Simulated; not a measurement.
# Density of states of glassy 59SiO₂-41ZnO (mol %)

Glassy 59SiO₂-41ZnO (mol %). The cell has 140 atoms. It was melted and quenched with a classical force field, then relaxed with the functional used here. A PBE calculation by the program (a plane-wave cutoff of 420 eV and the Γ point alone). The curves show what each element contributes.

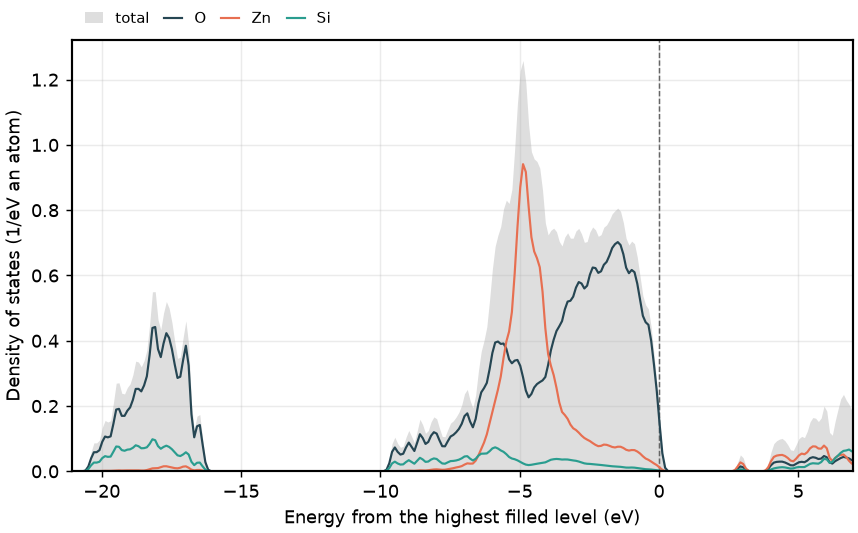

Filled and empty levels are 2.9 eV apart. Only the Γ point was run; other k-points may narrow this a little. The uppermost 1.5 eV of filled states are mostly O p (about 90 %). Above the gap the curves fall short of the total, since atomic orbitals describe the empty states only in part. The lone peak at 2.9 eV is a single level: the Γ point catches only the bottom of that band, and more k-points would fill the empty stretch above it. Gaps from PBE are as a rule too small. Another cell of the same composition would give somewhat different levels, above all at the edges of the gap, where single levels can stand apart from the rest.

The run (SCF and DOS, PBE, Zn11Si16O43, 140 atoms, k-mesh 1×1×1, cutoff 420 eV) took 38 s on 8 threads of Arm Neoverse V1, shared host.
